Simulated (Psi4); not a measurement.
# HF/STO-3G run of CrO3 (chromic anhydride)

What is the energy change on altering one bond length of CrO3 (chromic anhydride) at HF/STO-3G? 

The results are computed with Psi4 1.11.

18 further runs of the same task are left out: 16 that didn't finish, 2 set aside as unsound or not needed.

### 1 The molecule

CrO3: 4 atoms, total charge 0, spin state singlet. As SMILES, `[O]=[Cr](=[O])=[O]`. The coordinates come from a PBE0-D4/def2-TZVP relaxation.

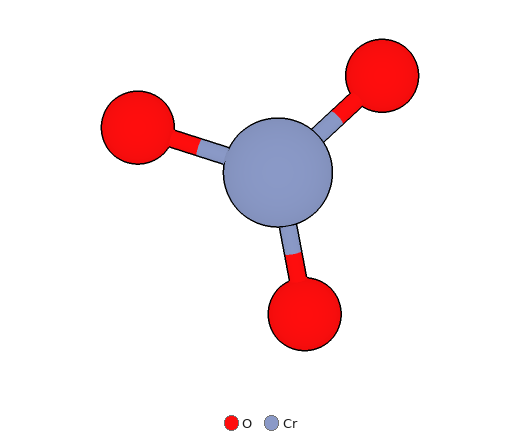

Viewed from a chosen angle; oxygen red, chromium light blue.

### 2 A single-point energy at HF/STO-3G

The input, cro3.json:

```json
{
 "schema_name": "qcschema_input",
 "schema_version": 1,
 "molecule": {
  "schema_name": "qcschema_molecule",
  "schema_version": 2,
  "symbols": ["O", "Cr", "O", "O"],
  "geometry": [-2.1990365, -1.10480948, 1.50524245, 0.06755771, 0.36740055, 0.31543308, 2.66260521, -1.04006746, 0.38854659, -0.53112642, 1.77749529, -2.20922212],
  "molecular_charge": 0,
  "molecular_multiplicity": 1,
  "fix_symmetry": "c1",
  "fix_com": true,
  "fix_orientation": true
 },
 "driver": "energy",
 "model": {
  "method": "scf",
  "basis": "STO-3G"
 },
 "keywords": {
  "reference": "rhf",
  "puream": true,
  "e_convergence": 1e-09,
  "d_convergence": 1e-08,
  "scf_type": "pk",
  "scf_properties": ["LOWDIN_CHARGES", "QUADRUPOLE", "WIBERG_LOWDIN_INDICES"]
 }
}
```

Started as:

```
psi4 --qcschema cro3.json -n 1 --memory 1600MB
```

stdout, shortened:

```text
[...]
  Running in c1 symmetry.
[...]
  Nuclear repulsion =  233.538853188563735
[...]
  Multiplicity = 1
[...]
  Nalpha       = 24
  Nbeta        = 24
[...]
    Number of basis functions: 33
[...]
   @RHF iter   1: -1252.39245504703786   -1.40587e+00   4.33757e-02 DIIS/ADIIS
[...]
   @RHF iter  18: -1253.81250707484242   -1.81899e-12   5.82008e-09 DIIS
[...]
    Orbital Energies [Eh]
    ---------------------
    Doubly Occupied:
       1A   -218.783016     2A    -26.509851     3A    -22.774551
       4A    -22.774551     5A    -22.771825     6A    -20.210689
       7A    -20.210544     8A    -20.210541     9A     -3.731574
      10A     -2.514108    11A     -2.514106    12A     -2.500295
      13A     -1.188506    14A     -1.158935    15A     -1.158932
      16A     -0.497768    17A     -0.497768    18A     -0.435588
      19A     -0.414865    20A     -0.414864    21A     -0.361659
      22A     -0.361657    23A     -0.343290    24A     -0.320194
[...]
  @RHF Final Energy: -1253.81250707484242
   => Energetics <=
    Nuclear Repulsion Energy =            233.5388531885637349
    One-Electron Energy =               -2189.3833681726637224
    Two-Electron Energy =                 702.0320079092573451
    Total Energy =                      -1253.8125070748426424
[...]
 Multipole Moments:
 ------------------------------------------------------------------------------------
     Multipole            Electronic (a.u.)      Nuclear  (a.u.)        Total (a.u.)
 ------------------------------------------------------------------------------------
 L = 1.  Multiply by 2.5417464519 to convert [e a0] to [Debye]
 Dipole X            :         -0.9206897            1.0809234            0.1602336
 Dipole Y            :         -5.0071625            5.8785600            0.8713975
 Dipole Z            :         -4.2987762            5.0469293            0.7481530
 Magnitude           :                                                    1.1596299
 L = 2.  Multiply by 1.3450342976 to convert [e a0^2] to [Debye ang]
 Quadrupole XX       :       -122.2701558           97.7681235          -24.5020323
 Quadrupole XY       :         10.4118858           -9.6750812            0.7368045
[...]
```

The result, in JSON:

```text
{
 "driver": "energy",
 "model": {
  "method": "scf",
  "basis": "STO-3G"
 },
 "success": true,
 "return_result": -1253.8125070748424,
 "properties": {
  "calcinfo_nbasis": 33,
  "calcinfo_nmo": 33,
  "calcinfo_nalpha": 24,
  "calcinfo_nbeta": 24,
  "calcinfo_natom": 4,
  "nuclear_repulsion_energy": 233.53885318856373,
  "return_energy": -1253.8125070748424,
  "scf_one_electron_energy": -2189.3833681726637,
  "scf_two_electron_energy": 702.0320079092573,
  "scf_dipole_moment": [0.16023363182847294, 0.8713975115520158, 0.7481530402494059],
  "scf_total_energy": -1253.8125070748424,
  "scf_iterations": 18
 }
}
```

It took 1.3 s on 1 thread of Intel Xeon 6975P-C (Granite Rapids), shared host; peak memory 0.2 GiB.

### 3 The distorted shape

The input, cro3.in:

```
memory 1600 MB

molecule {
  0 1
  O     -1.343603    -0.701504     0.890987
  Cr     0.035750     0.194420     0.166920
  O      1.408990    -0.550380     0.205610
  O     -0.281060     0.940610    -1.169070
  symmetry c1
}

set reference rhf
set puream true
set e_convergence 1e-09
set d_convergence 1e-08
set scf_type pk

e, wfn = energy("scf/STO-3G", return_wfn=True)
oeprop(wfn, "QUADRUPOLE", "MAYER_INDICES", "WIBERG_LOWDIN_INDICES")
```

Started as:

```
psi4 -i cro3.in -o cro3.out -n 1
```

cro3.out, shortened:

```text
[...]
  Running in c1 symmetry.
[...]
  Nuclear repulsion =  223.244500096132526
[...]
  Multiplicity = 1
[...]
  Nalpha       = 24
  Nbeta        = 24
[...]
    Number of basis functions: 33
[...]
   @RHF iter   1: -1251.98399324311231   -1.27864e+00   4.52898e-02 ADIIS/DIIS
[...]
   @RHF iter  33: -1253.72320854124359   -2.72848e-12   7.48147e-09 DIIS
[...]
    Orbital Energies [Eh]
    ---------------------
    Doubly Occupied:
       1A   -218.756850     2A    -26.479886     3A    -22.748730
       4A    -22.742104     5A    -22.740541     6A    -20.245828
       7A    -20.197595     8A    -20.197486     9A     -3.703909
      10A     -2.492922    11A     -2.477124    12A     -2.468803
      13A     -1.175314    14A     -1.150472    15A     -1.149698
      16A     -0.465316    17A     -0.464992    18A     -0.429691
      19A     -0.400666    20A     -0.395063    21A     -0.375648
      22A     -0.367295    23A     -0.325629    24A     -0.283816
[...]
  @RHF Final Energy: -1253.72320854124359
   => Energetics <=
    Nuclear Repulsion Energy =            223.2445000961325263
    One-Electron Energy =               -2169.4646669870471669
    Two-Electron Energy =                 692.4969583496712175
    Total Energy =                      -1253.7232085412433662
[...]
 Multipole Moments:
 ------------------------------------------------------------------------------------
     Multipole            Electronic (a.u.)      Nuclear  (a.u.)        Total (a.u.)
 ------------------------------------------------------------------------------------
 L = 1.  Multiply by 2.5417464519 to convert [e a0] to [Debye]
 Dipole X            :          0.1843492           -0.1932604           -0.0089111
 Dipole Y            :          1.3424932           -0.5353535            0.8071397
 Dipole Z            :          1.2294760           -0.3430639            0.8864121
 Magnitude           :                                                    1.1988663
 L = 2.  Multiply by 1.3450342976 to convert [e a0^2] to [Debye ang]
 Quadrupole XX       :       -135.1012044          110.6006982          -24.5005062
 Quadrupole XY       :          2.7245811           -2.0415911            0.6829900
[...]
```

Wall time 1.6 s (1 thread of Intel Xeon 6975P-C (Granite Rapids), shared host); peak memory 0.2 GiB.

### 4 Outcome

Level: HF/STO-3G.

```
                                                          quantity           value
                                         first shape: total energy  -1253.81251 Eh
                                        first shape: dipole moment          2.95 D
                                          first shape: HOMO energy        -8.71 eV
                                          first shape: LUMO energy         3.36 eV
                                        first shape: HOMO–LUMO gap        12.08 eV
                                     distorted shape: total energy  -1253.72321 Eh
                                    distorted shape: dipole moment          3.05 D
                                      distorted shape: HOMO energy        -7.72 eV
                                      distorted shape: LUMO energy         3.72 eV
                                    distorted shape: HOMO–LUMO gap        11.45 eV
energy change with the O1–Cr2 bond stretched from 1.563 to 1.797 Å        2.430 eV
```

In words: With the O1–Cr2 bond stretched from 1.563 to 1.797 Å the energy rises by 2.43 eV (234 kJ/mol). The first shape isn't relaxed at this level, so the change isn't measured from a minimum. The minimal basis adds a large error of its own.
